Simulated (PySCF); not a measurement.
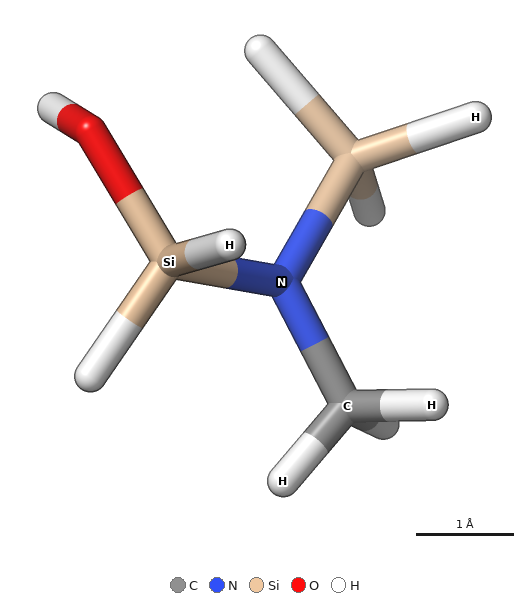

Fig. 1: The starting structure (stick view, seen at a tilt). Bond lengths as drawn: C–H 1.06 to 1.11 Å, C–N 1.45 Å, H–O 0.97 Å, H–Si 1.44 to 1.47 Å, N–Si 1.74 to 1.77 Å and O–Si 1.59 Å.

**CH9NOSi2: geometry relaxation (part 1 of 2)**

CH9NOSi2, SMILES CN([SiH3])[SiH2]O, computed with PBE0-D3(BJ)/def2-SVP geometry optimisation, gas phase (PySCF 2.14.0).

It belongs to a series of runs on one base structure; here: constitutional isomer.

Input:
```
{"job": {"xc": "PBE0", "basis": "def2-SVP", "d3": "d3bj", "grid": 1, "shake": 0.01, "kind": "geom"}, "charge": 0, "multiplicity": 1}
C     -1.030890    -1.344150     0.244900
N     -0.190030    -0.172420     0.393780
Si    -1.006580     1.344480     0.652220
Si     1.484050    -0.374070    -0.160070
O      2.369290     0.890620     0.220790
H     -1.467730    -1.373370    -0.773250
H     -1.873430    -1.265680     0.943270
H     -0.479780    -2.230210     0.425230
H     -1.754150     1.785400    -0.496370
H     -1.905060     1.123040     1.796590
H      0.024810     2.329760     1.014560
H      1.594470    -0.400370    -1.602090
H      1.895380    -1.588180     0.492230
H      2.332510     1.260050     1.120480
```

The first line tells a small driver script what to run in PySCF; the rest is the geometry in Å.

Run as:
```bash
OMP_NUM_THREADS=1 python <driver script> task.json out
```

Log:
```
step   0  E = -751.79119149  max force = 0.047715
step   1  E = -751.80204727  max force = 0.006909
step   2  E = -751.80237274  max force = 0.002820
step   3  E = -751.80246290  max force = 0.001507
step   4  E = -751.80254333  max force = 0.002319
step   5  E = -751.80267814  max force = 0.003480
step   6  E = -751.80286595  max force = 0.004419
step   7  E = -751.80310412  max force = 0.004331
step   8  E = -751.80335448  max force = 0.002698
step   9  E = -751.80369842  max force = 0.002767
step  10  E = -751.80378600  max force = 0.001255
step  11  E = -751.80389088  max force = 0.001087
step  12  E = -751.80402501  max force = 0.000988
step  13  E = -751.80411044  max force = 0.001192
step  14  E = -751.80426112  max force = 0.001107
step  15  E = -751.80436178  max force = 0.000995
step  16  E = -751.80442776  max force = 0.000936
step  17  E = -751.80449658  max force = 0.000631
step  18  E = -751.80449974  max force = 0.000492
step  19  E = -751.80449785  max force = 0.000306
optimisation converged
```

Trajectory as extended XYZ (Å, eV, eV/Å), 20 frames, from step=0 to step=19:
```
14
Properties=species:S:1:pos:R:3:forces:R:3 step=0 energy=-20457.28032
C    -1.0309   -1.3441    0.2449   -0.9526   1.7546  -0.6215
N    -0.1900   -0.1724    0.3938    0.9332   0.1597  -0.2711
Si   -1.0066    1.3445    0.6522    0.9293  -0.8306   0.6169
Si    1.4841   -0.3741   -0.1601   -2.4536  -0.5426   0.0630
O     2.3693    0.8906    0.2208    1.3669   2.3671   1.3900
H    -1.4677   -1.3734   -0.7732   -0.0318  -0.3527   0.0427
H    -1.8734   -1.2657    0.9433   -0.1576  -0.3379   0.2036
H    -0.4798   -2.2302    0.4252    0.6784  -1.4498   0.3060
H    -1.7542    1.7854   -0.4964   -0.6830   0.4648  -0.8716
H    -1.9051    1.1230    1.7966   -0.4391   0.0894   0.3088
H     0.0248    2.3298    1.0146    0.2023   0.3955   0.0404
H     1.5945   -0.4004   -1.6021    0.0871  -0.3354  -0.9193
H     1.8954   -1.5882    0.4922    0.4359  -1.0989   0.3147
H     2.3325    1.2600    1.1205    0.0845  -0.2833  -0.6025
14
Properties=species:S:1:pos:R:3:forces:R:3 step=1 energy=-20457.57572
C    -1.0451   -1.3343    0.2658    0.1738  -0.3518   0.0911
N    -0.1927   -0.1588    0.3775    0.0476   0.0789  -0.0778
Si   -0.9910    1.3668    0.6734   -0.1303   0.1076  -0.1288
Si    1.4432   -0.3355   -0.2096    0.1031   0.0963   0.1747
O     2.3755    0.9711    0.2567   -0.2267  -0.3514  -0.3553
H    -1.5107   -1.4436   -0.7295   -0.0207   0.0057  -0.0670
H    -1.8614   -1.3075    1.0061    0.0019   0.0039   0.0396
H    -0.4646   -2.2658    0.4599   -0.1732   0.2894  -0.0468
H    -1.8006    1.8594   -0.5006    0.0801  -0.0726   0.0930
H    -1.9503    1.1982    1.8107    0.0362  -0.0356   0.0099
H     0.0231    2.4049    1.0050    0.0416  -0.0173   0.0125
H     1.5426   -0.3975   -1.6963    0.0210   0.0929   0.0111
H     1.9348   -1.6398    0.3503    0.0019   0.0767  -0.0120
H     2.4894    1.0649    1.2026    0.0436   0.0774   0.2558
14
Properties=species:S:1:pos:R:3:forces:R:3 step=2 energy=-20457.58458
C    -1.0478   -1.3405    0.2640    0.0048  -0.0739   0.0404
N    -0.1992   -0.1599    0.3692    0.0302  -0.0219  -0.0821
Si   -0.9884    1.3693    0.6653   -0.0463   0.0380  -0.0215
Si    1.4379   -0.3363   -0.2061    0.0742   0.0872   0.0640
O     2.3619    0.9657    0.2658   -0.0541  -0.1450   0.0136
H    -1.5161   -1.4558   -0.7317   -0.0008   0.0150   0.0059
H    -1.8601   -1.3123    1.0098    0.0005   0.0013   0.0011
H    -0.4669   -2.2603    0.4614   -0.0265   0.0518  -0.0118
H    -1.7969    1.8577   -0.5019    0.0110  -0.0150   0.0155
H    -1.9351    1.1963    1.8115    0.0077  -0.0036   0.0116
H     0.0412    2.3950    0.9925    0.0015  -0.0107   0.0022
H     1.5529   -0.3700   -1.6920    0.0041   0.0329  -0.0064
H     1.9355   -1.6365    0.3480   -0.0083   0.0075  -0.0004
H     2.4732    1.0697    1.2162    0.0019   0.0364  -0.0320
14
Properties=species:S:1:pos:R:3:forces:R:3 step=3 energy=-20457.58703
C    -1.0502   -1.3389    0.2636   -0.0217   0.0324   0.0108
N    -0.1970   -0.1598    0.3585   -0.0199  -0.0170  -0.0564
Si   -0.9943    1.3657    0.6565    0.0260  -0.0030   0.0227
Si    1.4442   -0.3341   -0.2049    0.0112   0.0383   0.0094
O     2.3688    0.9560    0.2828    0.0138  -0.0232   0.0775
H    -1.5254   -1.4543   -0.7289   -0.0004   0.0044   0.0136
H    -1.8574   -1.3039    1.0151    0.0005  -0.0012  -0.0055
H    -0.4727   -2.2561    0.4610    0.0329  -0.0522   0.0012
H    -1.8116    1.8444   -0.5048   -0.0187   0.0046  -0.0149
H    -1.9281    1.1856    1.8125   -0.0003   0.0077   0.0032
H     0.0351    2.3935    0.9766   -0.0031   0.0073  -0.0036
H     1.5734   -0.3434   -1.6903   -0.0005   0.0065  -0.0008
H     1.9337   -1.6394    0.3408   -0.0100  -0.0216  -0.0033
H     2.4735    1.0670    1.2334   -0.0098   0.0171  -0.0537
14
Properties=species:S:1:pos:R:3:forces:R:3 step=4 energy=-20457.58922
C    -1.0479   -1.3444    0.2615   -0.0434   0.1192   0.0072
N    -0.2006   -0.1588    0.3413   -0.0394  -0.0202  -0.0273
Si   -0.9981    1.3670    0.6432    0.0412  -0.0545   0.0374
Si    1.4463   -0.3272   -0.2041   -0.0264  -0.0274  -0.0261
O     2.3711    0.9436    0.3198    0.0782   0.0798   0.0722
H    -1.5330   -1.4656   -0.7253   -0.0001  -0.0031   0.0097
H    -1.8476   -1.3091    1.0210    0.0001  -0.0038  -0.0059
H    -0.4636   -2.2560    0.4572    0.0570  -0.0838   0.0047
H    -1.8335    1.8344   -0.5081   -0.0306   0.0153  -0.0239
H    -1.9110    1.1902    1.8164   -0.0077   0.0149  -0.0012
H     0.0353    2.3973    0.9430   -0.0075   0.0069  -0.0120
H     1.5980   -0.2995   -1.6874    0.0022  -0.0086   0.0056
H     1.9176   -1.6467    0.3223   -0.0044  -0.0306  -0.0132
H     2.4590    1.0572    1.2711   -0.0192  -0.0042  -0.0275
14
Properties=species:S:1:pos:R:3:forces:R:3 step=5 energy=-20457.59289
C    -1.0430   -1.3471    0.2594   -0.0152   0.1139  -0.0027
N    -0.2011   -0.1560    0.3081   -0.0558   0.0035   0.0200
Si   -1.0110    1.3627    0.6157    0.0628  -0.0523   0.0231
Si    1.4580   -0.3114   -0.2039   -0.0907  -0.1083  -0.0507
O     2.3834    0.9175    0.4013    0.1386   0.1789   0.0517
H    -1.5500   -1.4786   -0.7144   -0.0008  -0.0117  -0.0001
H    -1.8260   -1.3080    1.0362    0.0013  -0.0105  -0.0007
H    -0.4476   -2.2530    0.4494    0.0390  -0.0744  -0.0004
H    -1.8914    1.7983   -0.5145   -0.0311   0.0101  -0.0162
H    -1.8797    1.1965    1.8240   -0.0095   0.0122  -0.0055
H     0.0199    2.4094    0.8633   -0.0059   0.0103  -0.0182
H     1.6554   -0.2076   -1.6782    0.0014  -0.0153   0.0091
H     1.8924   -1.6634    0.2705    0.0009  -0.0214  -0.0221
H     2.4328    1.0229    1.3552   -0.0351  -0.0351   0.0126
14
Properties=species:S:1:pos:R:3:forces:R:3 step=6 energy=-20457.59800
C    -1.0305   -1.3525    0.2581    0.0142   0.0591  -0.0130
N    -0.2026   -0.1511    0.2596   -0.0409   0.0085   0.0617
Si   -1.0283    1.3587    0.5696    0.0437  -0.0209  -0.0184
Si    1.4735   -0.2817   -0.2022   -0.1339  -0.1682  -0.0688
O     2.3929    0.8720    0.5407    0.1822   0.2272   0.0209
H    -1.5704   -1.5017   -0.6946   -0.0040  -0.0112  -0.0113
H    -1.7870   -1.3126    1.0611    0.0038  -0.0116   0.0076
H    -0.4166   -2.2502    0.4358    0.0023  -0.0211  -0.0068
H    -1.9869    1.7319   -0.5197   -0.0154  -0.0032   0.0004
H    -1.8190    1.2256    1.8348   -0.0051   0.0074  -0.0037
H    -0.0062    2.4333    0.7135   -0.0023   0.0043  -0.0173
H     1.7409   -0.0504   -1.6501   -0.0072  -0.0087   0.0069
H     1.8578   -1.6816    0.1677    0.0137   0.0037  -0.0198
H     2.3743    0.9424    1.4977   -0.0512  -0.0652   0.0615
14
Properties=species:S:1:pos:R:3:forces:R:3 step=7 energy=-20457.60448
C    -1.0056   -1.3563    0.2588    0.0794  -0.0627  -0.0211
N    -0.2001   -0.1438    0.1806   -0.0301   0.0469   0.0736
Si   -1.0554    1.3509    0.4802    0.0188   0.0421  -0.0734
Si    1.5026   -0.2215   -0.1901   -0.1584  -0.2150  -0.0754
O     2.3901    0.7626    0.7997    0.1607   0.2227  -0.0100
H    -1.6004   -1.5337   -0.6549   -0.0052   0.0021  -0.0218
H    -1.7138   -1.3115    1.1054    0.0150  -0.0176   0.0175
H    -0.3667   -2.2433    0.4129   -0.0504   0.0504  -0.0095
H    -2.1495    1.5898   -0.5171    0.0206  -0.0246   0.0193
H    -1.6954    1.3069    1.8348    0.0132   0.0059  -0.0015
H    -0.0716    2.4683    0.4132    0.0054   0.0112   0.0053
H     1.8813    0.2545   -1.5490   -0.0438   0.0082   0.0026
H     1.8294   -1.6773   -0.0502    0.0383   0.0352   0.0041
H     2.2472    0.7367    1.7475   -0.0635  -0.1048   0.0902
14
Properties=species:S:1:pos:R:3:forces:R:3 step=8 energy=-20457.61129
C    -0.9952   -1.3662    0.2614    0.0302  -0.0718  -0.0064
N    -0.2081   -0.1431    0.1781    0.0608   0.0147   0.0592
Si   -1.0527    1.3600    0.4626   -0.0653   0.0216  -0.0714
Si    1.4961   -0.2070   -0.1845   -0.0722  -0.1280  -0.0388
O     2.3758    0.7428    0.8531    0.0885   0.1387  -0.0547
H    -1.5968   -1.5478   -0.6471   -0.0119   0.0035  -0.0146
H    -1.6942   -1.3376    1.1163    0.0123  -0.0082   0.0136
H    -0.3425   -2.2462    0.4031   -0.0641   0.0834  -0.0128
H    -2.1694    1.5716   -0.5165    0.0311  -0.0222   0.0226
H    -1.6646    1.3575    1.8308    0.0169   0.0030   0.0034
H    -0.0713    2.4755    0.3438    0.0116  -0.0074   0.0043
H     1.8708    0.3221   -1.5238   -0.0191   0.0236   0.0034
H     1.8338   -1.6645   -0.1004    0.0231   0.0377   0.0165
H     2.2103    0.6650    1.7950   -0.0421  -0.0885   0.0757
14
Properties=species:S:1:pos:R:3:forces:R:3 step=9 energy=-20457.62065
C    -0.9596   -1.3788    0.2722    0.0188  -0.1127  -0.0039
N    -0.2081   -0.1406    0.1312    0.0912   0.0472  -0.0209
Si   -1.0665    1.3623    0.3642   -0.1423   0.0530  -0.0336
Si    1.5093   -0.1244   -0.1520    0.0833  -0.0183   0.0956
O     2.3255    0.5962    1.1163   -0.0744  -0.0546  -0.1295
H    -1.6136   -1.5741   -0.5967   -0.0128   0.0201   0.0064
H    -1.6013   -1.3694    1.1717    0.0142  -0.0039   0.0052
H    -0.2823   -2.2454    0.3677   -0.0434   0.0791  -0.0116
H    -2.2959    1.4129   -0.4924    0.0382  -0.0067   0.0074
H    -1.5172    1.5254    1.7844    0.0156  -0.0054   0.0030
H    -0.1474    2.4786   -0.0013    0.0108  -0.0160   0.0131
H     1.9110    0.6879   -1.3293   -0.0253   0.0331   0.0020
H     1.8893   -1.5575   -0.3557   -0.0100   0.0055   0.0481
H     2.0489    0.3091    1.9918    0.0361  -0.0204   0.0186
14
Properties=species:S:1:pos:R:3:forces:R:3 step=10 energy=-20457.62303
C    -0.9750   -1.3714    0.2730   -0.0129  -0.0325  -0.0071
N    -0.2066   -0.1388    0.1666    0.0292  -0.0363   0.0262
Si   -1.0672    1.3634    0.4060   -0.0289   0.0191  -0.0354
Si    1.5020   -0.1592   -0.1665    0.0398   0.0645   0.0234
O     2.3594    0.6697    1.0002   -0.0602  -0.0393  -0.0311
H    -1.6117   -1.5497   -0.6126   -0.0090   0.0100   0.0096
H    -1.6358   -1.3649    1.1583    0.0002   0.0030   0.0080
H    -0.3090   -2.2432    0.3757   -0.0070   0.0157  -0.0120
H    -2.2402    1.4680   -0.5194    0.0071  -0.0056   0.0007
H    -1.5964    1.4619    1.8043    0.0052  -0.0058   0.0034
H    -0.1173    2.4833    0.1478    0.0025  -0.0048   0.0004
H     1.8624    0.5396   -1.4285    0.0241   0.0216   0.0109
H     1.8768   -1.6054   -0.2416   -0.0263  -0.0063   0.0158
H     2.1507    0.4289    1.9085    0.0362  -0.0032  -0.0129
```

Time and hardware: the PBE0-D3(BJ)/def2-SVP geometry optimisation behind this (14 atoms in its input) took 2.1 min on one thread of Arm Neoverse V1, with a peak memory of 0.49 GiB. The host was shared with other jobs, which can slow a run.
